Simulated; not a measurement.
## Geometry relaxation, with input and output: CH$_{10}$F$_{2}$O$_{2}$Si$_{2}$ (part 2 of 5)

Continued. System: CH$_{10}$F$_{2}$O$_{2}$Si$_{2}$. Method: RKS PBE0-D4/def2-TZVP. The geometry is a transition state displaced along its imaginary mode. The reaction was set up to form Si1–O7, H6–O9 and Si2–H8 and to break Si1–Si2, H6–O7 and H8–O9 (atoms counted from 1 in the order of the input); sticks are drawn by distance alone.

Geometry of the input (Å):
```
Si -0.4893  0.5703  0.1016
Si 1.5744  -0.4464  -1.2489
F  -1.9752  0.3067  -0.4342
F  -0.0386  1.6040  -1.1200
C  -0.3094  1.8033  1.4714
H  -0.8191  -2.0136  0.0194
O  -0.2909  -0.8253  1.0728
H  0.0889  -1.0560  -1.1004
O  -0.8826  -2.2908  -0.8621
H  2.2559  -1.7366  -1.0368
H  2.2341  0.5118  -0.2814
H  1.7788  0.0795  -2.6148
H  -0.8743  1.4864  2.3536
H  -0.6546  2.7886  1.1609
H  0.7406  1.8867  1.7678
H  -0.6321  -0.7286  1.9605
H  -1.7067  -1.9403  -1.2093
```

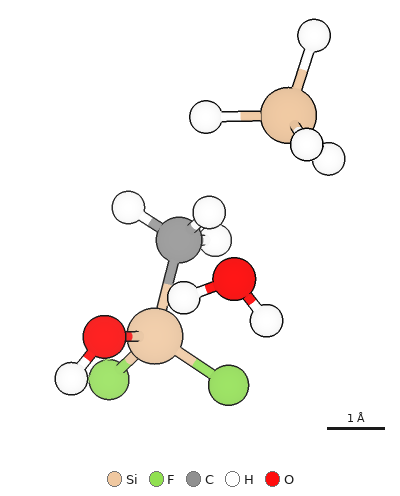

The geometry at step 104 of the log (ball-and-stick view, seen at a tilt).

Output, continued
```
relax step  81: F+E_penalty+E_count = -26476.44511805 eV  Δ(F+E_penalty+E_count) = -1.151e-3 eV  max|allowed force component| = 1.031e-1 eV/Å  Δτ_max = 0.0326 Å  (32 SCF iters, accepted)
relax step  82: F+E_penalty+E_count = -26476.44667968 eV  Δ(F+E_penalty+E_count) = -1.562e-3 eV  max|allowed force component| = 1.521e-1 eV/Å  Δτ_max = 0.0522 Å  (30 SCF iters, accepted)
relax step  83: F+E_penalty+E_count = -26476.44800610 eV  Δ(F+E_penalty+E_count) = -1.326e-3 eV  max|allowed force component| = 2.387e-1 eV/Å  Δτ_max = 0.0703 Å  (31 SCF iters, accepted)
relax step  84: F+E_penalty+E_count = -26476.44948132 eV  Δ(F+E_penalty+E_count) = -1.475e-3 eV  max|allowed force component| = 1.932e-1 eV/Å  Δτ_max = 0.0211 Å  (31 SCF iters, accepted)
relax step  85: F+E_penalty+E_count = -26476.45443782 eV  Δ(F+E_penalty+E_count) = -4.956e-3 eV  max|allowed force component| = 1.706e-1 eV/Å  Δτ_max = 0.1591 Å  (28 SCF iters, accepted)
relax step  86: F+E_penalty+E_count = -26476.45630846 eV  Δ(F+E_penalty+E_count) = -1.871e-3 eV  max|allowed force component| = 2.052e-1 eV/Å  Δτ_max = 0.0778 Å  (30 SCF iters, accepted)
relax step  87: F+E_penalty+E_count = -26476.45668474 eV  Δ(F+E_penalty+E_count) = -3.763e-4 eV  max|allowed force component| = 2.663e-1 eV/Å  Δτ_max = 0.0730 Å  (30 SCF iters, accepted)
relax step  88: F+E_penalty+E_count = -26476.46002775 eV  Δ(F+E_penalty+E_count) = -3.343e-3 eV  max|allowed force component| = 1.753e-1 eV/Å  Δτ_max = 0.0205 Å  (31 SCF iters, accepted)
relax step  89: F+E_penalty+E_count = -26476.46302287 eV  Δ(F+E_penalty+E_count) = -2.995e-3 eV  max|allowed force component| = 7.525e-2 eV/Å  Δτ_max = 0.0482 Å  (30 SCF iters, accepted)
relax step  90: F+E_penalty+E_count = -26476.46661769 eV  Δ(F+E_penalty+E_count) = -3.595e-3 eV  max|allowed force component| = 1.313e-1 eV/Å  Δτ_max = 0.1001 Å  (29 SCF iters, accepted)
relax step  91: F+E_penalty+E_count = -26476.46659637 eV  Δ(F+E_penalty+E_count) = +2.132e-5 eV  max|allowed force component| = 4.054e-1 eV/Å  Δτ_max = 0.1568 Å  (28 SCF iters, rejected (line search))
relax step  92: F+E_penalty+E_count = -26476.46926412 eV  Δ(F+E_penalty+E_count) = -2.646e-3 eV  max|allowed force component| = 1.492e-1 eV/Å  Δτ_max = 0.0766 Å  (30 SCF iters, accepted)
relax step  93: F+E_penalty+E_count = -26476.47151711 eV  Δ(F+E_penalty+E_count) = -2.253e-3 eV  max|allowed force component| = 2.069e-1 eV/Å  Δτ_max = 0.0977 Å  (29 SCF iters, accepted)
relax step  94: F+E_penalty+E_count = -26476.46563212 eV  Δ(F+E_penalty+E_count) = +5.885e-3 eV  max|allowed force component| = 8.416e-1 eV/Å  Δτ_max = 0.1449 Å  (30 SCF iters, rejected (line search))
relax step  95: F+E_penalty+E_count = -26476.47303857 eV  Δ(F+E_penalty+E_count) = -1.521e-3 eV  max|allowed force component| = 9.809e-2 eV/Å  Δτ_max = 0.0724 Å  (30 SCF iters, accepted)
relax step  96: F+E_penalty+E_count = -26476.47286467 eV  Δ(F+E_penalty+E_count) = +1.739e-4 eV  max|allowed force component| = 1.187e-1 eV/Å  Δτ_max = 0.0561 Å  (30 SCF iters, rejected (line search))
relax step  97: F+E_penalty+E_count = -26476.47462649 eV  Δ(F+E_penalty+E_count) = -1.588e-3 eV  max|allowed force component| = 3.212e-2 eV/Å  Δτ_max = 0.0272 Å  (31 SCF iters, accepted)
relax step  98: F+E_penalty+E_count = -26476.47528925 eV  Δ(F+E_penalty+E_count) = -6.628e-4 eV  max|allowed force component| = 2.710e-2 eV/Å  Δτ_max = 0.0375 Å  (30 SCF iters, accepted)
relax step  99: F+E_penalty+E_count = -26476.47603977 eV  Δ(F+E_penalty+E_count) = -7.505e-4 eV  max|allowed force component| = 1.211e-1 eV/Å  Δτ_max = 0.0551 Å  (30 SCF iters, accepted)
relax step 100: F+E_penalty+E_count = -26476.47652059 eV  Δ(F+E_penalty+E_count) = -4.808e-4 eV  max|allowed force component| = 1.125e-1 eV/Å  Δτ_max = 0.0350 Å  (31 SCF iters, accepted)
relax step 101: F+E_penalty+E_count = -26476.47677010 eV  Δ(F+E_penalty+E_count) = -2.495e-4 eV  max|allowed force component| = 1.274e-1 eV/Å  Δτ_max = 0.0527 Å  (30 SCF iters, accepted)
relax step 102: F+E_penalty+E_count = -26476.47704938 eV  Δ(F+E_penalty+E_count) = -2.793e-4 eV  max|allowed force component| = 6.851e-2 eV/Å  Δτ_max = 0.0120 Å  (32 SCF iters, accepted)
relax step 103: F+E_penalty+E_count = -26476.47725003 eV  Δ(F+E_penalty+E_count) = -2.007e-4 eV  max|allowed force component| = 2.342e-2 eV/Å  Δτ_max = 0.0176 Å  (31 SCF iters, accepted)
relax step 104: F+E_penalty+E_count = -26476.47731068 eV  Δ(F+E_penalty+E_count) = -6.065e-5 eV  max|allowed force component| = 2.973e-2 eV/Å  Δτ_max = 0.0269 Å  (32 SCF iters, accepted)
relax step 105: F+E_penalty+E_count = -26476.47741342 eV  Δ(F+E_penalty+E_count) = -1.027e-4 eV  max|allowed force component| = 2.511e-2 eV/Å  Δτ_max = 0.0133 Å  (31 SCF iters, accepted)
relax step 106: F+E_penalty+E_count = -26476.47747872 eV  Δ(F+E_penalty+E_count) = -6.530e-5 eV  max|allowed force component| = 2.296e-2 eV/Å  Δτ_max = 0.0141 Å  (31 SCF iters, accepted)
relax step 107: F+E_penalty+E_count = -26476.47755563 eV  Δ(F+E_penalty+E_count) = -7.691e-5 eV  max|allowed force component| = 2.117e-2 eV/Å  Δτ_max = 0.0238 Å  (31 SCF iters, accepted)
relax step 108: F+E_penalty+E_count = -26476.47763903 eV  Δ(F+E_penalty+E_count) = -8.340e-5 eV  max|allowed force component| = 1.921e-2 eV/Å  Δτ_max = 0.0345 Å  (30 SCF iters, accepted)
relax step 109: F+E_penalty+E_count = -26476.47769299 eV  Δ(F+E_penalty+E_count) = -5.397e-5 eV  max|allowed force component| = 2.204e-2 eV/Å  Δτ_max = 0.0146 Å  (31 SCF iters, accepted)
relax step 110: F+E_penalty+E_count = -26476.47778780 eV  Δ(F+E_penalty+E_count) = -9.480e-5 eV  max|allowed force component| = 2.852e-2 eV/Å  Δτ_max = 0.0337 Å  (30 SCF iters, accepted)
relax step 111: F+E_penalty+E_count = -26476.47785247 eV  Δ(F+E_penalty+E_count) = -6.467e-5 eV  max|allowed force component| = 3.635e-2 eV/Å  Δτ_max = 0.0330 Å  (31 SCF iters, accepted)
relax step 112: F+E_penalty+E_count = -26476.47792937 eV  Δ(F+E_penalty+E_count) = -7.690e-5 eV  max|allowed force component| = 4.161e-2 eV/Å  Δτ_max = 0.0354 Å  (30 SCF iters, accepted)
relax step 113: F+E_penalty+E_count = -26476.47797333 eV  Δ(F+E_penalty+E_count) = -4.396e-5 eV  max|allowed force component| = 4.420e-2 eV/Å  Δτ_max = 0.0242 Å  (31 SCF iters, accepted)
relax step 114: F+E_penalty+E_count = -26476.47811540 eV  Δ(F+E_penalty+E_count) = -1.421e-4 eV  max|allowed force component| = 3.873e-2 eV/Å  Δτ_max = 0.0188 Å  (31 SCF iters, accepted)
relax step 115: F+E_penalty+E_count = -26476.47821711 eV  Δ(F+E_penalty+E_count) = -1.017e-4 eV  max|allowed force component| = 2.379e-2 eV/Å  Δτ_max = 0.0223 Å  (31 SCF iters, accepted)
relax step 116: F+E_penalty+E_count = -26476.47829956 eV  Δ(F+E_penalty+E_count) = -8.245e-5 eV  max|allowed force component| = 1.564e-2 eV/Å  Δτ_max = 0.0330 Å  (30 SCF iters, accepted)
relax step 117: F+E_penalty+E_count = -26476.47834012 eV  Δ(F+E_penalty+E_count) = -4.055e-5 eV  max|allowed force component| = 1.647e-2 eV/Å  Δτ_max = 0.0458 Å  (30 SCF iters, accepted)
relax step 118: F+E_penalty+E_count = -26476.47836073 eV  Δ(F+E_penalty+E_count) = -2.062e-5 eV  max|allowed force component| = 1.237e-2 eV/Å  Δτ_max = 0.0037 Å  (32 SCF iters, accepted)
relax step 119: F+E_penalty+E_count = -26476.47837079 eV  Δ(F+E_penalty+E_count) = -1.006e-5 eV  max|allowed force component| = 1.099e-2 eV/Å  Δτ_max = 0.0063 Å  (32 SCF iters, accepted)
relax step 120: F+E_penalty+E_count = -26476.47837807 eV  Δ(F+E_penalty+E_count) = -7.271e-6 eV  max|allowed force component| = 4.450e-3 eV/Å  Δτ_max = 0.0115 Å  (31 SCF iters, accepted)
these checks for a lower state are left out or cut short: starts, cluster_reference, orbital_swaps, neighbouring_geometries, increment
1770 factors; their error is unknown
mean field -26476.18861839 eV, -972.9819855206 hartree, gradient 1.9e-5 eV, S^2 0.000000; 0 other end points of the search recorded, 0 dependent functions left out
the calculation of the forces begins
reference -26476.18865943 eV, -972.9819870287 hartree; 39, 39 occupied and 250, 250 virtual orbitals, 1770 factors
relax step 121: F+E_penalty+E_count = -26476.47838019 eV  Δ(F+E_penalty+E_count) = -2.126e-6 eV  max|allowed force component| = 4.422e-3 eV/Å  Δτ_max = 0.0071 Å  (32 SCF iters, accepted)
1770 factors; their error is unknown
mean field evaluation 864: about -26476.0756 eV, gradient 3.8e0 eV
```

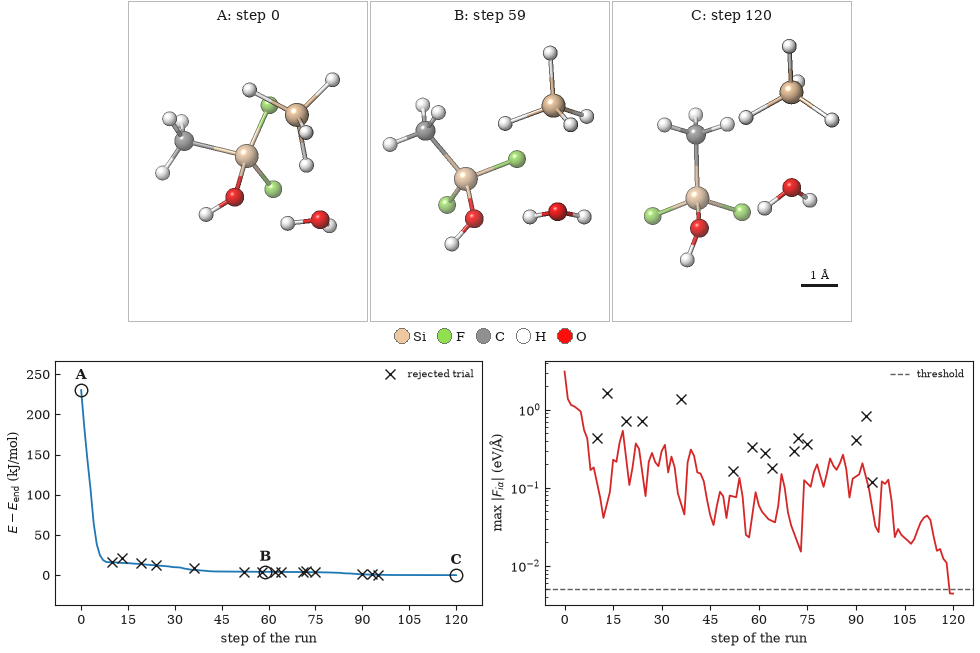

Frames of the relaxation (ball-and-stick view, seen at a tilt) above the curves, on which the letters mark them (the first geometry is step 0 here and step 1 in the log).

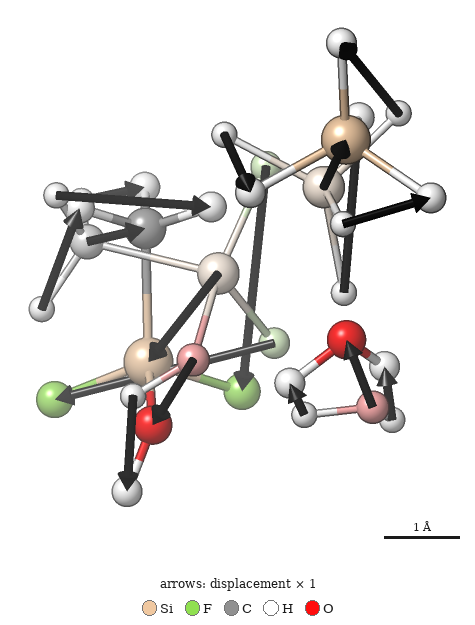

Start (faint) and end (solid) with the displacements as black arrows, at true length (ball-and-stick view, seen at a tilt). The two geometries are laid on each other by the best rigid fit. F4 moves most after the best rigid fit: 3.25 Å. By element the largest moves are F 3.25 Å, H 2.36 Å, Si 1.71 Å, O 1.20 Å, C 0.81 Å. Distances before and after: Si2–H8 1.613 → 1.484 Å, Si1–O7 1.712 → 1.634 Å, Si1–F4 1.663 → 1.590 Å, H6–O9 0.926 → 0.965 Å. Among the angles that change: F4–Si1–O7 153.2° → 108.7°, H8–Si2–H10 94.7° → 110.9°, H8–Si2–H11 125.6° → 110.3°. The energy falls by 230.3 kJ/mol in 120 geometry steps. The largest force component goes from 3.1 to 0.0044 eV/Å. The line search rejected the trial steps at points 10, 13, 19, 24, 36, 52, 58, 62 and more (counted from 0) and went back. (Atoms are counted from 1 in the order of the input.)

```
mean field -26476.18861839 eV, -972.9819855206 hartree, gradient 8.5e-5 eV, S^2 0.000000; 1 other end points of the search recorded, 0 dependent functions left out
the calculation of the forces begins
reference -26476.18865943 eV, -972.9819870287 hartree; 39, 39 occupied and 250, 250 virtual orbitals, 1770 factors
Total energy: -26476.47842123 eV, -972.9926355785 hartree
Atom 0 at    -1.867750     0.805474     0.976888 Å, force     0.000354    -0.001039     0.001583 eV/Å
Atom 1 at     2.685503    -0.833754    -1.225541 Å, force    -0.000046    -0.000397     0.000219 eV/Å
Atom 2 at    -2.787468     1.577001     2.018212 Å, force     0.000940    -0.000311    -0.000773 eV/Å
Atom 3 at    -2.764312     0.642091    -0.326141 Å, force     0.000929    -0.000689     0.000952 eV/Å
Atom 4 at    -0.325670     1.706625     0.601127 Å, force    -0.001802    -0.000132     0.000301 eV/Å
Atom 5 at    -0.658593    -1.590437    -0.029802 Å, force     0.001950    -0.000133    -0.000178 eV/Å
Atom 6 at    -1.555548    -0.678649     1.586353 Å, force    -0.001211     0.001822    -0.001847 eV/Å
Atom 7 at     1.932356     0.247796    -1.907973 Å, force    -0.000499     0.000623    -0.000422 eV/Å
Atom 8 at    -0.289466    -1.491827    -0.915521 Å, force    -0.004423    -0.000076     0.000445 eV/Å
Atom 9 at     2.451730    -2.138484    -1.886265 Å, force     0.000078    -0.000373    -0.000157 eV/Å
Atom 10 at     2.318109    -0.889399     0.211006 Å, force    -0.000148     0.000098     0.000374 eV/Å
Atom 11 at     4.136798    -0.509114    -1.317185 Å, force     0.000593     0.000243     0.000057 eV/Å
Atom 12 at     0.267138     1.852609     1.505910 Å, force     0.000321    -0.000312     0.000091 eV/Å
Atom 13 at    -0.548204     2.683878     0.168171 Å, force     0.000300    -0.000038    -0.000184 eV/Å
Atom 14 at     0.265551     1.132030    -0.114853 Å, force    -0.000008    -0.000035    -0.000012 eV/Å
Atom 15 at    -2.211507    -1.085303     2.155613 Å, force     0.000264     0.000671    -0.000051 eV/Å
Atom 16 at    -1.048669    -1.430740    -1.499900 Å, force     0.002408     0.000079    -0.000398 eV/Å
Dipole moment:    -0.296483    -0.040447     0.271908 e Å
```

Trajectory as extended XYZ (Å, eV, eV/Å), 47 of the 121 frames kept, from step=1 to step=121
```
17
Properties=species:S:1:pos:R:3:forces:R:3 step=1 energy=-26474.09172
Si   -0.4893    0.5703    0.1016   -0.2280   0.8089   0.3429
Si    1.5744   -0.4464   -1.2489    0.5882   0.0104  -0.1552
F    -1.9752    0.3067   -0.4342   -0.1867  -0.0346  -0.0137
F    -0.0386    1.6040   -1.1200    0.1024  -0.7858   0.2981
C    -0.3094    1.8033    1.4714   -0.1828   0.1420   0.0901
H    -0.8191   -2.0136    0.0194   -0.0059   0.6150   2.6845
O    -0.2909   -0.8253    1.0728    0.3364  -0.0088  -0.3656
H     0.0889   -1.0560   -1.1004    0.6903   1.2102   0.0710
O    -0.8826   -2.2908   -0.8621   -0.6812  -1.7705  -3.0910
H     2.2559   -1.7366   -1.0368    0.1645  -0.1931  -0.0482
H     2.2341    0.5118   -0.2814   -0.4578  -0.2338  -0.0881
H     1.7788    0.0795   -2.6148   -0.0492  -0.0562  -0.0449
H    -0.8743    1.4864    2.3536    0.0173   0.1095   0.0122
H    -0.6546    2.7886    1.1609    0.0060   0.0721   0.0498
H     0.7406    1.8867    1.7678   -0.0298  -0.0083  -0.0514
H    -0.6321   -0.7286    1.9605    0.0474   0.1913   0.2226
H    -1.7067   -1.9403   -1.2093   -0.1311  -0.0682   0.0869
17
Properties=species:S:1:pos:R:3:forces:R:3 step=4 energy=-26475.37009
Si   -0.5976    0.7167    0.2953   -0.7989   0.3374   0.1466
Si    1.7927   -0.5812   -1.3943   -0.4682  -0.2409   0.0749
F    -2.0958    0.4957   -0.2272    0.3015   0.0210   0.1333
F     0.0112    1.5069   -0.9938   -0.0413  -0.6913   0.7762
C    -0.4235    2.0030    1.6136   -0.0281  -0.1324  -0.0247
H    -0.9222   -2.2837   -0.1527   -0.0677  -0.3411  -1.1042
O    -0.2763   -0.7531    1.0667    0.1210   0.8684  -0.1688
H     0.3116   -0.8003   -1.2520    0.5126  -0.1214  -0.1651
O    -1.0494   -2.5894   -1.0852   -0.4512   0.2672   1.1064
H     2.4831   -1.8845   -1.2275    0.0394   0.0386  -0.0357
H     2.1951    0.3387   -0.2979    0.2445  -0.0070  -0.0775
H     2.0044   -0.0059   -2.7383    0.1958   0.0910  -0.0141
H    -1.0160    1.7661    2.5012    0.0060   0.0457  -0.0163
H    -0.7228    2.9806    1.2335   -0.0227  -0.0005   0.0305
H     0.6274    2.0650    1.9122   -0.0241   0.0340   0.0091
H    -0.3663   -0.6577    2.0329    0.1728  -0.0451  -0.6890
H    -1.9557   -2.3172   -1.2866    0.3086  -0.1238   0.0182
17
Properties=species:S:1:pos:R:3:forces:R:3 step=6 energy=-26476.08139
Si   -0.7839    0.9120    0.4724    0.0647  -0.2205  -0.2255
Si    1.9571   -0.7340   -1.5695    0.0229   0.0531  -0.0828
F    -2.2705    0.7259   -0.0447   -0.0665   0.0844   0.0911
F    -0.0055    1.4658   -0.7939   -0.0098  -0.2059   0.0675
C    -0.5704    2.1615    1.7858   -0.0099  -0.0394   0.0496
H    -0.9475   -2.3949   -0.2476   -0.0037  -0.4496  -0.7651
O    -0.2802   -0.5772    0.9718   -0.0621   0.5198   0.8019
H     0.4933   -0.9234   -1.5690    0.0814  -0.1091  -0.0289
O    -1.1815   -2.8669   -1.0767   -0.1342   0.6176   0.9502
H     2.6469   -2.0367   -1.4099    0.0278  -0.0542  -0.0622
H     2.3856    0.1489   -0.4546    0.0085  -0.0073   0.0167
H     2.3346   -0.0899   -2.8531    0.1107  -0.0312  -0.0186
H    -1.1657    1.9349    2.6689   -0.0352   0.1070   0.1136
H    -0.8560    3.1343    1.3879   -0.0522   0.1273   0.1081
H     0.4888    2.2029    2.0627   -0.1051   0.0295   0.0140
H    -0.1984   -0.5701    1.9479    0.0648  -0.2773  -0.8977
H    -2.0467   -2.4932   -1.2782    0.0980  -0.1443  -0.1319
17
Properties=species:S:1:pos:R:3:forces:R:3 step=9 energy=-26476.30898
Si   -0.9549    0.9885    0.5716    0.0349   0.0246  -0.0114
Si    2.2504   -0.8600   -1.8046   -0.0442   0.0023  -0.0335
F    -2.4959    0.9012    0.2088    0.0144   0.0223   0.0275
F    -0.2317    1.3796   -0.7806   -0.0268   0.0483   0.0445
C    -0.6602    2.2426    1.8885   -0.0796  -0.1696  -0.1318
H    -1.0225   -2.1363   -0.1885   -0.0282  -0.1113  -0.0823
O    -0.4473   -0.5160    0.9459   -0.0184   0.0426  -0.0190
H     0.8065   -1.1219   -2.0115    0.0271  -0.0040   0.0118
O    -1.3420   -2.8619   -0.7420    0.0165   0.1431   0.1008
H     2.9777   -2.1475   -1.6669    0.0133   0.0000   0.0112
H     2.4558   -0.0489   -0.5758    0.0055  -0.0203  -0.0086
H     2.7957   -0.1179   -2.9713    0.0101   0.0069   0.0171
H    -1.2252    1.9895    2.7891    0.0265   0.0242   0.0095
H    -0.9922    3.2247    1.5464    0.0249   0.0174   0.0144
H     0.4008    2.2985    2.1390   -0.0015   0.0336   0.0089
H    -0.2108   -0.7141    1.8514    0.0059  -0.0427   0.0391
H    -2.1044   -2.5003   -1.1995    0.0197  -0.0175   0.0020
17
Properties=species:S:1:pos:R:3:forces:R:3 step=11 energy=-26476.30998 accepted=F
Si   -0.9195    0.9891    0.5542   -0.0153   0.0955   0.0283
Si    2.2443   -0.8633   -1.8119    0.0093   0.0044   0.0143
F    -2.4552    0.8678    0.1811   -0.0191   0.0143   0.0183
F    -0.1992    1.4325   -0.7800    0.0215   0.0246  -0.0538
C    -0.6698    2.2281    1.8869   -0.0231  -0.0111  -0.0712
H    -1.0834   -2.0812   -0.1368    0.0556   0.1744   0.0300
O    -0.3648   -0.5013    0.8995    0.0047  -0.0411  -0.0933
H     0.8113   -1.1368   -2.0609   -0.0206  -0.0187  -0.0090
O    -1.4234   -2.8446   -0.6093    0.3156  -0.4374   0.3071
H     2.9887   -2.1418   -1.6856   -0.0005  -0.0139   0.0014
H     2.4020   -0.0846   -0.5579    0.0172  -0.0035   0.0021
H     2.8118   -0.0849   -2.9418    0.0060   0.0183  -0.0118
H    -1.2157    1.9479    2.7891   -0.0136  -0.0023   0.0472
H    -1.0410    3.2020    1.5594    0.0035  -0.0026   0.0121
H     0.3882    2.3334    2.1353   -0.0003  -0.0118  -0.0072
H    -0.2168   -0.7526    1.8089    0.0141  -0.0437   0.1300
H    -2.0575   -2.5097   -1.2302   -0.3551   0.2546  -0.3445
```

The PBE0-D4/def2-TZVP run behind this (17 atoms in its input) took 6.3 min on one NVIDIA H100 GPU, with 4 threads of AMD EPYC 7R13. The command was `dft run in.yaml --threads 4 --pin off --events-out ev --progress --plain --max-ram 46080MiB --backend cuda --devices 0, --max-vram 37GiB`. The host and GPU were shared, and the program was a development build.
